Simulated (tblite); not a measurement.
# Geometry relaxation, with input and output: C4H11N2OSi

- system: C4H11N2OSi, multiplicity 2
- method: GFN2-xTB geometry optimisation, gas phase (tblite 0.8.0)

It belongs to a series of runs on one base structure; here: H removed from Si.

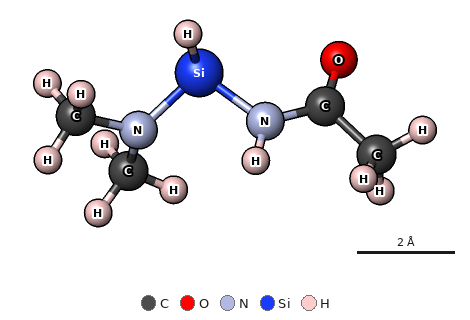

The input geometry (ball-and-stick view, seen at a tilt).

### Summary

- outcome: converged
- total energy: −702.4385 eV
- hardware: 1 CPU thread, shared host
- wall time: 0.71 s
- peak memory: 0.18 GiB

### Input file
```
{"job": {"kind": "relax", "xc": "GFN2-xTB", "basis": "xTB"}, "charge": 0, "multiplicity": 2}
C      3.378600    -0.006100     0.903200
C      2.226200    -0.892100     0.476900
O      2.284600    -2.115600     0.656300
N      1.172400    -0.204300    -0.053000
Si    -0.263000    -1.025000    -0.579900
N     -1.449800     0.199500    -0.275300
C     -2.537400     0.438500    -1.231100
C     -1.960900     0.398500     1.092500
H      4.321300    -0.536100     0.764000
H      3.390500     0.911700     0.311500
H      3.248600     0.256400     1.957300
H      1.145100     0.789000    -0.130800
H     -0.166400    -1.109400    -2.049300
H     -3.030900     1.392600    -1.035700
H     -2.166400     0.503200    -2.254500
H     -3.293700    -0.359300    -1.170000
H     -2.668000    -0.397900     1.370300
H     -1.159400     0.404600     1.828900
H     -2.481400     1.361100     1.187900
```

The first line tells a small driver script what to run in tblite; the rest is the geometry in Å.

Command:
```bash
OMP_NUM_THREADS=1 python <driver script> task.json out
```

### The program's output
```
step      E/eV     max force
  0    -702.10695    2.313
  1    -702.19694    1.803
  2    -702.23867    0.810
  3    -702.26757    0.493
  4    -702.28407    0.376
  5    -702.29368    0.327
  6    -702.30153    0.252
  7    -702.30627    0.191
  8    -702.31005    0.141
  9    -702.31302    0.161
 10    -702.31598    0.187
 11    -702.31938    0.185
 12    -702.32332    0.184
 13    -702.32685    0.120
 14    -702.32943    0.126
 15    -702.33169    0.117
 16    -702.33425    0.150
 17    -702.33715    0.169
 18    -702.34011    0.138
 19    -702.34272    0.113
 20    -702.34503    0.115
 21    -702.34752    0.141
 22    -702.35062    0.131
 23    -702.35416    0.154
 24    -702.35745    0.127
 25    -702.36018    0.112
 26    -702.36237    0.096
 27    -702.36432    0.130
 28    -702.36678    0.169
 29    -702.36994    0.158
 30    -702.37334    0.163
 31    -702.37647    0.160
 32    -702.37884    0.128
 33    -702.38085    0.127
 34    -702.38325    0.139
 35    -702.38600    0.112
 36    -702.38792    0.287
 37    -702.38927    0.321
 38    -702.39222    0.115
 39    -702.39373    0.092
 40    -702.39604    0.098
 41    -702.39790    0.143
 42    -702.40039    0.151
 43    -702.40239    0.128
 44    -702.40517    0.118
 45    -702.40694    0.112
 46    -702.40926    0.120
 47    -702.41137    0.116
 48    -702.41362    0.140
 49    -702.41548    0.134
 50    -702.41709    0.098
 51    -702.41829    0.099
 52    -702.41933    0.084
 53    -702.42016    0.093
 54    -702.42118    0.095
 55    -702.42225    0.083
 56    -702.42359    0.075
 57    -702.42502    0.092
 58    -702.42637    0.084
 59    -702.42679    0.271
 60    -702.42803    0.075
 61    -702.42867    0.059
 62    -702.42975    0.045
 63    -702.42999    0.040
 64    -702.43037    0.050
 65    -702.43079    0.058
 66    -702.43137    0.051
 67    -702.43187    0.046
 68    -702.43217    0.044
 69    -702.43240    0.063
 70    -702.43266    0.041
 71    -702.43292    0.065
 72    -702.43317    0.039
 73    -702.43343    0.033
 74    -702.43377    0.050
 75    -702.43416    0.060
 76    -702.43455    0.046
 77    -702.43480    0.030
 78    -702.43494    0.025
 79    -702.43506    0.024
 80    -702.43518    0.026
 81    -702.43527    0.019
 82    -702.43534    0.019
 83    -702.43540    0.017
 84    -702.43547    0.018
 85    -702.43554    0.018
 86    -702.43559    0.019
 87    -702.43564    0.021
 88    -702.43570    0.021
 89    -702.43582    0.029
 90    -702.43601    0.040
 91    -702.43629    0.051
 92    -702.43660    0.055
 93    -702.43682    0.044
 94    -702.43695    0.026
 95    -702.43705    0.024
 96    -702.43714    0.023
 97    -702.43723    0.030
 98    -702.43733    0.033
 99    -702.43748    0.035
100    -702.43768    0.038
101    -702.43788    0.028
102    -702.43800    0.026
103    -702.43808    0.023
104    -702.43814    0.025
105    -702.43820    0.018
106    -702.43824    0.016
107    -702.43828    0.017
108    -702.43833    0.015
109    -702.43838    0.016
110    -702.43843    0.016
111    -702.43846    0.013
112    -702.43848    0.008
```

### Trajectory as extended XYZ (Å, eV, eV/Å), 6 of the 113 frames kept, from step=0 to step=112
```
19
Properties=species:S:1:pos:R:3:forces:R:3 step=0 energy=-702.10695
C     3.3786   -0.0061    0.9032    0.0690   0.2790  -0.1610
C     2.2262   -0.8921    0.4769    0.4540  -0.7540   0.4350
O     2.2846   -2.1156    0.6563   -0.8480   2.0340  -0.7040
N     1.1724   -0.2043   -0.0530    0.3570  -1.6840   0.4200
Si   -0.2630   -1.0250   -0.5799   -0.3210  -0.2170  -0.5650
N    -1.4498    0.1995   -0.2753   -1.3620   0.7130   0.4030
C    -2.5374    0.4385   -1.2311    0.3040  -0.2930   0.1610
C    -1.9609    0.3985    1.0925    0.0520  -0.0970  -0.2870
H     4.3213   -0.5361    0.7640   -0.1330   0.0510   0.1680
H     3.3905    0.9117    0.3115    0.0690  -0.0660   0.1160
H     3.2486    0.2564    1.9573    0.1170  -0.0990  -0.1640
H     1.1451    0.7890   -0.1308    0.5240   0.5460   0.2180
H    -0.1664   -1.1094   -2.0493   -0.0070  -0.1300   0.1310
H    -3.0309    1.3926   -1.0357    0.0930  -0.0410   0.2500
H    -2.1664    0.5032   -2.2545    0.1680  -0.2680   0.1670
H    -3.2937   -0.3593   -1.1700    0.1040   0.1820  -0.0810
H    -2.6680   -0.3979    1.3703    0.0690   0.1610  -0.0640
H    -1.1594    0.4046    1.8289    0.1800  -0.1440  -0.1990
H    -2.4814    1.3611    1.1879    0.1110  -0.1720  -0.2450
19
Properties=species:S:1:pos:R:3:forces:R:3 step=22 energy=-702.35062
C     3.4049   -0.0133    0.9064    0.0610   0.0350   0.0270
C     2.2113   -0.8169    0.4453    0.0310  -0.0250  -0.0160
O     2.1713   -2.0298    0.4611    0.0220  -0.0720  -0.0320
N     1.1487   -0.1081    0.0142   -0.0130   0.0090   0.0510
Si   -0.2627   -0.9719   -0.5753   -0.0340  -0.0920  -0.0840
N    -1.5580    0.1399   -0.2756    0.0270   0.0760   0.0120
C    -2.5888    0.3862   -1.2468    0.0000  -0.0270   0.0070
C    -1.9620    0.3838    1.0879   -0.0130   0.0060   0.0220
H     4.3106   -0.6034    0.8240    0.0320  -0.1080  -0.0560
H     3.5115    0.8991    0.3292    0.0050   0.0680  -0.0540
H     3.2813    0.2488    1.9535   -0.0870   0.0320   0.0930
H     1.2097    0.8991    0.0372   -0.0260   0.0870   0.0120
H    -0.1186   -1.1435   -2.0184    0.0310   0.0060  -0.0340
H    -3.0078    1.3837   -1.0901    0.0040  -0.0100   0.0080
H    -2.1693    0.3417   -2.2480    0.0520  -0.0090   0.0050
H    -3.4087   -0.3390   -1.1972   -0.0220  -0.0270   0.1070
H    -2.7291   -0.3190    1.4307   -0.0830   0.0000  -0.0600
H    -1.0984    0.2741    1.7398    0.0230   0.0270   0.0200
H    -2.3556    1.3980    1.1909   -0.0090   0.0240  -0.0290
19
Properties=species:S:1:pos:R:3:forces:R:3 step=45 energy=-702.40694
C     3.4368   -0.0660    0.9146   -0.0270   0.0000  -0.0090
C     2.2448   -0.7590    0.3040   -0.0510   0.0660   0.0110
O     2.2240   -1.9241   -0.0492    0.0440  -0.0170  -0.0150
N     1.1319   -0.0183    0.1515   -0.0630  -0.0880   0.0290
Si   -0.2111   -0.9150   -0.5596    0.0800  -0.0300  -0.0290
N    -1.5489    0.1516   -0.2789    0.0450   0.0380  -0.0030
C    -2.6188    0.2662   -1.2250    0.0040  -0.0170  -0.0050
C    -1.9810    0.4601    1.0599   -0.0010   0.0250   0.0010
H     4.2903   -0.7362    0.9460   -0.0050   0.0020  -0.0490
H     3.6730    0.8161    0.3220    0.0840  -0.0050   0.0500
H     3.1921    0.2449    1.9288    0.0090   0.0330   0.0030
H     1.1249    0.9506    0.4384    0.0080  -0.0490   0.0130
H     0.0372   -0.9976   -1.9958   -0.0250   0.0140  -0.0100
H    -2.9816    1.2969   -1.2487   -0.0100   0.0290  -0.0270
H    -2.2703   -0.0122   -2.2133    0.0000   0.0080  -0.0430
H    -3.4587   -0.3811   -0.9515   -0.0770  -0.0430  -0.0450
H    -2.8883   -0.1012    1.3105    0.0190  -0.0120   0.0990
H    -1.1962    0.2071    1.7675   -0.0190   0.0120   0.0460
H    -2.2097    1.5265    1.1477   -0.0150   0.0330  -0.0160
19
Properties=species:S:1:pos:R:3:forces:R:3 step=67 energy=-702.43187
C     3.4527   -0.0874    0.9145    0.0050   0.0070  -0.0050
C     2.2718   -0.7391    0.2373    0.0000   0.0060  -0.0040
O     2.3310   -1.7951   -0.3665   -0.0060  -0.0330  -0.0110
N     1.0915   -0.0972    0.3008    0.0020   0.0130   0.0150
Si   -0.2071   -0.9136   -0.5654   -0.0250  -0.0090   0.0220
N    -1.5713    0.1192   -0.2746   -0.0080   0.0060  -0.0220
C    -2.6432    0.1884   -1.2276    0.0060  -0.0040   0.0070
C    -1.9847    0.5401    1.0390    0.0050   0.0010  -0.0230
H     4.2740   -0.7950    0.9809   -0.0190  -0.0190   0.0120
H     3.7803    0.7663    0.3236   -0.0180   0.0270  -0.0110
H     3.1817    0.2614    1.9088    0.0030  -0.0130  -0.0010
H     1.0306    0.7876    0.7821    0.0030   0.0170   0.0120
H     0.0640   -0.8334   -1.9960    0.0300   0.0000  -0.0230
H    -2.9884    1.2239   -1.3198    0.0000  -0.0440  -0.0120
H    -2.2980   -0.1576   -2.1978   -0.0150   0.0270   0.0230
H    -3.4985   -0.4285   -0.9229    0.0290   0.0120  -0.0050
H    -2.8859    0.0055    1.3622    0.0130  -0.0100   0.0160
H    -1.1949    0.3530    1.7625    0.0000   0.0150  -0.0160
H    -2.2153    1.6108    1.0281   -0.0050   0.0050   0.0250
19
Properties=species:S:1:pos:R:3:forces:R:3 step=90 energy=-702.43601
C     3.4443   -0.0958    0.9111    0.0070  -0.0060   0.0010
C     2.2566   -0.7560    0.2537    0.0270   0.0240  -0.0100
O     2.3065   -1.8181   -0.3400   -0.0050  -0.0140   0.0030
N     1.0817   -0.1061    0.3208    0.0110   0.0380   0.0040
Si   -0.2111   -0.9066   -0.5679   -0.0050  -0.0110  -0.0180
N    -1.5574    0.1553   -0.2906    0.0020   0.0030   0.0140
C    -2.6409    0.1932   -1.2310   -0.0100   0.0060  -0.0020
C    -1.9717    0.5536    1.0303   -0.0190   0.0110   0.0150
H     4.2773   -0.7921    0.9510   -0.0150   0.0040  -0.0120
H     3.7383    0.7745    0.3245   -0.0050  -0.0200   0.0280
H     3.1903    0.2301    1.9180    0.0040   0.0030  -0.0100
H     1.0337    0.7879    0.7885    0.0000  -0.0260  -0.0140
H     0.0898   -0.8349   -1.9960    0.0010   0.0100   0.0280
H    -3.0378    1.2103   -1.2973    0.0010   0.0060   0.0000
H    -2.2893   -0.1099   -2.2122   -0.0030  -0.0070   0.0040
H    -3.4623   -0.4699   -0.9335    0.0020  -0.0160  -0.0060
H    -2.8208   -0.0449    1.3830    0.0110  -0.0110   0.0020
H    -1.1521    0.4359    1.7351   -0.0110   0.0000  -0.0190
H    -2.2849    1.6027    1.0214    0.0080   0.0080  -0.0080
19
Properties=species:S:1:pos:R:3:forces:R:3 step=112 energy=-702.43848
C     3.4605   -0.1324    0.9209   -0.0030   0.0010   0.0010
C     2.2572   -0.7378    0.2429   -0.0010   0.0020  -0.0050
O     2.2771   -1.7902   -0.3721    0.0000  -0.0050   0.0030
N     1.0969   -0.0644    0.3191    0.0000  -0.0060  -0.0010
Si   -0.1992   -0.8659   -0.5685    0.0040   0.0060   0.0020
N    -1.5632    0.1764   -0.2952    0.0010   0.0040  -0.0010
C    -2.6550    0.1560   -1.2278    0.0010  -0.0020   0.0030
C    -1.9845    0.5875    1.0196    0.0040  -0.0020   0.0010
H     4.2795   -0.8456    0.9154   -0.0010   0.0000  -0.0020
H     3.7666    0.7637    0.3832   -0.0020   0.0020   0.0020
H     3.2196    0.1423    1.9459    0.0010  -0.0010   0.0030
H     1.0612    0.8193    0.8050   -0.0040   0.0030   0.0020
H     0.1069   -0.7734   -1.9930   -0.0030   0.0010  -0.0020
H    -3.1021    1.1518   -1.2934   -0.0040  -0.0050  -0.0040
H    -2.2958   -0.1334   -2.2105    0.0010   0.0010   0.0020
H    -3.4379   -0.5493   -0.9232   -0.0030   0.0050   0.0010
H    -2.7948   -0.0466    1.4002    0.0010   0.0000   0.0000
H    -1.1507    0.5331    1.7145    0.0030  -0.0010   0.0030
H    -2.3520    1.6182    0.9861    0.0050  -0.0030  -0.0060
```

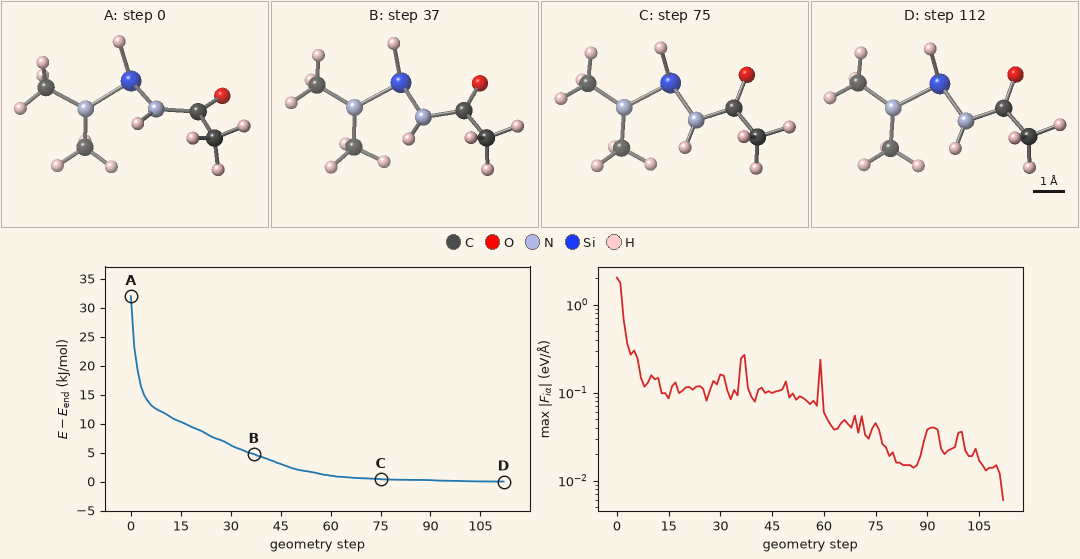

Frames of the relaxation (ball-and-stick view, seen at a tilt) above the curves, on which the letters mark them (steps are counted from 0).

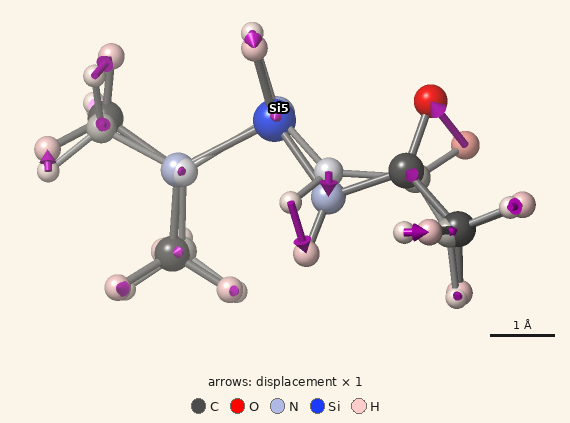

Start (faint) and end (solid) with the displacements as pink arrows, at true length (ball-and-stick view, seen at a tilt). The two geometries are laid on each other by the best rigid fit. Over 112 geometry steps the energy falls by 32.0 kJ/mol. The largest force component goes from 2 to 0.006 eV/Å. O3 moves most after the best rigid fit: 1.09 Å. Largest moves by element: O 1.09 Å, H 0.95 Å, N 0.41 Å, C 0.30 Å, Si 0.18 Å. Among the contacts that change: N6–C7 1.467 → 1.436 Å, N4–Si5 1.735 → 1.764 Å, C2–N4 1.365 → 1.344 Å, C2–O3 1.238 → 1.219 Å. Among the angles that change: Si5–N4–H12 115.1° → 127.9°, C2–N4–Si5 121.2° → 112.2°, O3–C2–N4 126.2° → 118.4°. (Atoms are counted from 1 in the order of the input.)

Hardware: one thread of Arm Neoverse V2. The machine was shared with other jobs.
